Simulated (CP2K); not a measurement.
# GeH2 (SMILES [GeH2]): PBE0/TZV2P-MOLOPT-PBE0-GTH (core potential)

Aim: the vertical ionisation energy of GeH2 at PBE0/TZV2P-MOLOPT-PBE0-GTH (core potential), from 2 runs. 

The calculation is run with CP2K 2026.2.

## Step 1: Starting point

The species is GeH2 (3 atoms), meant as a singlet with charge 0. As SMILES, `[GeH2]`. The shape is that of a PBE0-D4/def2-TZVP optimisation.

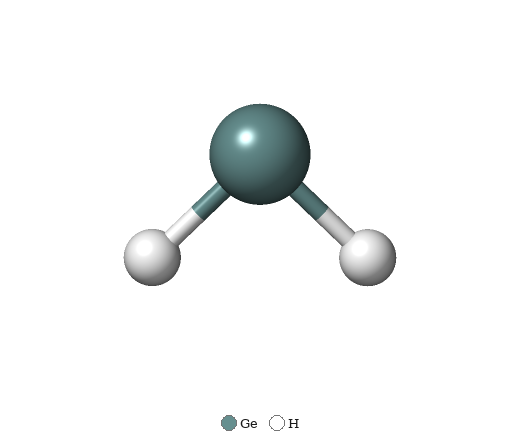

Viewed from a chosen angle; germanium teal, hydrogen white.

## Step 2: The energy at PBE0/TZV2P-MOLOPT-PBE0-GTH (core potential)

molecule.xyz

```xyz
3

Ge    -0.570100     0.405100    -0.263700
H      0.783000     0.743600     0.509000
H     -0.212900    -1.148700    -0.245300
```

mol.inp

```
&GLOBAL
  PROJECT_NAME mol
  RUN_TYPE ENERGY
  PRINT_LEVEL MEDIUM
&END GLOBAL
&FORCE_EVAL
  METHOD Quickstep
  &DFT
    BASIS_SET_FILE_NAME BASIS_MOLOPT_UZH
    BASIS_SET_FILE_NAME BASIS_ADMM_UZH
    POTENTIAL_FILE_NAME POTENTIAL_UZH
    &QS
      METHOD GPW
      EPS_DEFAULT 1.0E-10
    &END QS
    &MGRID
      CUTOFF 400
      REL_CUTOFF 50
      NGRIDS 4
    &END MGRID
    &POISSON
      PERIODIC NONE
      POISSON_SOLVER MULTIPOLE
    &END POISSON
    &SCF
      SCF_GUESS ATOMIC
      EPS_SCF 1.0E-06
      MAX_SCF 100
      ADDED_MOS 5
      &DIAGONALIZATION
        ALGORITHM STANDARD
      &END DIAGONALIZATION
      &MIXING
        METHOD DIRECT_P_MIXING
        ALPHA 0.4
      &END MIXING
    &END SCF
    &XC
      &XC_FUNCTIONAL
        &PBE
          SCALE_X 0.75
          SCALE_C 1.0
        &END PBE
      &END XC_FUNCTIONAL
      &HF
        FRACTION 0.25
        &SCREENING
          EPS_SCHWARZ 1.0E-09
        &END SCREENING
        &MEMORY
          MAX_MEMORY 1050
        &END MEMORY
      &END HF
    &END XC
    &AUXILIARY_DENSITY_MATRIX_METHOD
      ADMM_TYPE ADMMS
      EXCH_CORRECTION_FUNC PBEX
    &END AUXILIARY_DENSITY_MATRIX_METHOD
    &PRINT
      &MOMENTS
        PERIODIC F
        REFERENCE COM
        MAX_MOMENT 1
      &END MOMENTS
      &MO ON
        ENERGIES T
        OCCUPATION_NUMBERS T
        NDIGITS 6
        &EACH
          QS_SCF 0
        &END EACH
        ADD_LAST NUMERIC
      &END MO
      &HIRSHFELD OFF
      &END HIRSHFELD
    &END PRINT
  &END DFT
  &SUBSYS
    &CELL
      ABC 8.4 8.9 7.8
      PERIODIC NONE
    &END CELL
    &TOPOLOGY
      COORD_FILE_NAME molecule.xyz
      COORD_FILE_FORMAT XYZ
      &CENTER_COORDINATES
      &END CENTER_COORDINATES
    &END TOPOLOGY
    &KIND Ge
      BASIS_SET ORB TZV2P-MOLOPT-PBE0-GTH-q4
      BASIS_SET AUX_FIT admm-tzp-q4
      POTENTIAL GTH-PBE0-q4
    &END KIND
    &KIND H
      BASIS_SET ORB TZV2P-MOLOPT-PBE0-GTH-q1
      BASIS_SET AUX_FIT admm-tzp-q1
      POTENTIAL GTH-PBE0-q1
    &END KIND
  &END SUBSYS
&END FORCE_EVAL
```

On the command line:

```console
$ OMP_NUM_THREADS=1 cp2k.psmp -i mol.inp -o mol.out
```

The log of the run:

```text
CP2K| version string:                                       CP2K version 2026.2
[...]
 GLOBAL| Method name                                                        CP2K
[...]
 GLOBAL| Run type                                                         ENERGY
[...]
 DFT| Spin restricted Kohn-Sham (RKS) calculation                            RKS
 DFT| Multiplicity                                                             1
[...]
 DFT| Charge                                                                   0
[...]
 FUNCTIONAL| PBE:
 QS| Method:                                                                 GPW
[...]
 QS| Density cutoff [a.u.]:                                                200.0
[...]
 QS| Relative density cutoff [a.u.]:                                        25.0
[...]
                             - Atoms:                                          3
[...]
                             - Spherical basis functions:                     57
[...]
 Number of electrons:                                                          6
[...]
     1 P_Mix/Diag. 0.40E+00    2.3     1.05675519        -4.2515181266 -4.25E+00
[...]
    14 DIIS/Diag.  0.40E-06    1.9     0.00000057        -5.0131892658 -5.69E-12
  *** SCF run converged in    14 steps ***
[...]
  Overlap energy of the core charge distribution:               0.00000031784035
  Self energy of the core charge distribution:                -11.28712139483446
  Core Hamiltonian energy:                                      2.81785582161332
  Hartree energy:                                               5.22064512280087
  Exchange-correlation energy:                                 -1.36309270755926
  Hartree-Fock Exchange energy:                                -0.40147642565683
  Total energy:                                                -5.01318926579601
[...]
                     Mulliken Population Analysis
 #  Atom  Element  Kind  Atomic population                           Net charge
       1     Ge       1          3.947670                              0.052330
       2     H        2          1.026169                             -0.026169
       3     H        2          1.026162                             -0.026162
 # Total charge                              6.000000                  0.000000
[...]
  Dipole moment [Debye]
    X= -0.1974370E-01 Y=  0.2670858E-01 Z= -0.2400796E-02  Total=      0.0333005
 ENERGY| Total FORCE_EVAL ( QS ) energy [hartree]             -5.013189265796010
[...]
```

It took 30 s on 1 thread of Intel Xeon at 2.60GHz (Ice Lake), shared host; peak memory 0.64 GiB.

## Step 3: The doublet cation, same level

mol.inp

```
&GLOBAL
    PROJECT_NAME mol
    RUN_TYPE ENERGY
    PRINT_LEVEL MEDIUM
&END

&FORCE_EVAL
    METHOD QS
    &DFT
        BASIS_SET_FILE_NAME BASIS_MOLOPT_UZH
        BASIS_SET_FILE_NAME BASIS_ADMM_UZH
        POTENTIAL_FILE_NAME POTENTIAL_UZH
        CHARGE 1
        MULTIPLICITY 2
        LSD T
        &QS
            METHOD GPW
            EPS_DEFAULT 1.0E-10
        &END
        ! plane-wave cutoff in Ry
        &MGRID
            CUTOFF 400
            REL_CUTOFF 50
            NGRIDS 4
        &END
        &POISSON
            PERIODIC NONE
            POISSON_SOLVER MULTIPOLE
        &END
        &SCF
            SCF_GUESS ATOMIC
            EPS_SCF 1.0E-06
            MAX_SCF 60
            ADDED_MOS 3
            &DIAGONALIZATION
                ALGORITHM STANDARD
            &END
            &MIXING
                METHOD DIRECT_P_MIXING
                ALPHA 0.4
            &END
        &END
        ! exchange and correlation
        &XC
            &XC_FUNCTIONAL
                &PBE
                    SCALE_X 0.75
                    SCALE_C 1.0
                &END
            &END
            ! exact exchange
            &HF
                FRACTION 0.25
                &SCREENING
                    EPS_SCHWARZ 1.0E-09
                    SCREEN_ON_INITIAL_P F
                &END
                &INTERACTION_POTENTIAL
                    POTENTIAL_TYPE COULOMB
                &END
                &MEMORY
                    MAX_MEMORY 1050
                &END
            &END
        &END
        &AUXILIARY_DENSITY_MATRIX_METHOD
            ADMM_TYPE ADMMS
            EXCH_CORRECTION_FUNC PBEX
        &END
        &PRINT
            &MOMENTS
                PERIODIC F
                REFERENCE COM
                MAX_MOMENT 1
            &END
            &MO ON
                ENERGIES T
                OCCUPATION_NUMBERS T
                NDIGITS 6
                &EACH
                    QS_SCF 0
                &END
                ADD_LAST NUMERIC
            &END
            &HIRSHFELD OFF
            &END
        &END
    &END
    ! atoms, cell and kinds
    &SUBSYS
        &CELL
            ABC [angstrom] 8.4 8.9 7.8
            PERIODIC NONE
        &END
        &COORD
            Ge    -0.570100     0.405100    -0.263700
            H      0.783000     0.743600     0.509000
            H     -0.212900    -1.148700    -0.245300
        &END
        &TOPOLOGY
            &CENTER_COORDINATES
            &END
        &END
        &KIND Ge
            BASIS_SET ORB TZV2P-MOLOPT-PBE0-GTH-q4
            BASIS_SET AUX_FIT admm-tzp-q4
            POTENTIAL GTH-PBE0-q4
        &END
        &KIND H
            BASIS_SET ORB TZV2P-MOLOPT-PBE0-GTH-q1
            BASIS_SET AUX_FIT admm-tzp-q1
            POTENTIAL GTH-PBE0-q1
        &END
    &END
&END
```

On the command line:

```console
$ OMP_NUM_THREADS=1 cp2k.psmp mol.inp > mol.out
```

The log of the run:

```text
CP2K| version string:                                       CP2K version 2026.2
[...]
 GLOBAL| Method name                                                        CP2K
[...]
 GLOBAL| Run type                                                         ENERGY
[...]
 DFT| Spin unrestricted (spin-polarized) Kohn-Sham calculation               UKS
 DFT| Multiplicity                                                             2
[...]
 DFT| Charge                                                                   1
[...]
 FUNCTIONAL| PBE:
 QS| Method:                                                                 GPW
[...]
 QS| Density cutoff [a.u.]:                                                200.0
[...]
 QS| Relative density cutoff [a.u.]:                                        25.0
[...]
                             - Atoms:                                          3
[...]
                             - Spherical basis functions:                     57
[...]
 Number of electrons:                                                          3
[...]
     1 P_Mix/Diag. 0.40E+00    5.5     0.54322861        -3.8368480384 -3.84E+00
[...]
    20 DIIS/Diag.  0.30E-06    5.6     0.00000051        -4.6682221844 -6.31E-13
  *** SCF run converged in    20 steps ***
[...]
  Overlap energy of the core charge distribution:               0.00000031784035
  Self energy of the core charge distribution:                -11.28712139483446
  Core Hamiltonian energy:                                      2.56569642276909
  Hartree energy:                                               5.55907124735232
  Exchange-correlation energy:                                 -1.16233743716457
  Hartree-Fock Exchange energy:                                -0.34353134033149
  Total energy:                                                -4.66822218436875
[...]
  Ideal and single determinant S**2 :                    0.750000       0.755715
[...]
                     Mulliken Population Analysis
 #  Atom  Element  Kind  Atomic population (alpha,beta) Net charge  Spin moment
       1     Ge       1         1.946338     1.287718     0.765943     0.658620
       2     H        2         0.526451     0.357700     0.115850     0.168751
       3     H        2         0.527211     0.354582     0.118207     0.172629
 # Total charge and spin        3.000000     2.000000     1.000000     1.000000
[...]
  Dipole moment [Debye]
    X=  0.1569583E+00 Y= -0.1036412E+00 Z=  0.7289318E-01  Total=      0.2017197
 ENERGY| Total FORCE_EVAL ( QS ) energy [hartree]             -4.668222184368751
[...]
```

Wall time 1.9 min (1 thread of Intel Xeon at 2.60GHz (Ice Lake), shared host); peak memory 0.83 GiB.

## Step 4: Outcome

At PBE0/TZV2P-MOLOPT-PBE0-GTH (core potential):

| quantity | value |
| --- | --- |
| singlet GeH2: total energy | -5.01319 Eh |
| singlet GeH2: dipole moment | 0.03 D |
| singlet GeH2: HOMO energy | -6.89 eV |
| singlet GeH2: LUMO energy | -2.94 eV |
| singlet GeH2: HOMO–LUMO gap | 3.95 eV |
| doublet cation: total energy | -4.66822 Eh |
| doublet cation: HOMO energy (highest over α and β) | -15.70 eV |
| doublet cation: LUMO energy (lowest over α and β) | -11.75 eV |
| doublet cation: ⟨S²⟩ | 0.756 |
| vertical ionisation energy (to the doublet cation) | 9.387 eV |

**Reading.** Removing an electron at fixed nuclei costs 9.39 eV (216 kcal/mol). −ε(HOMO) before ionisation, 6.89 eV, is 2.50 eV below this ionisation energy.
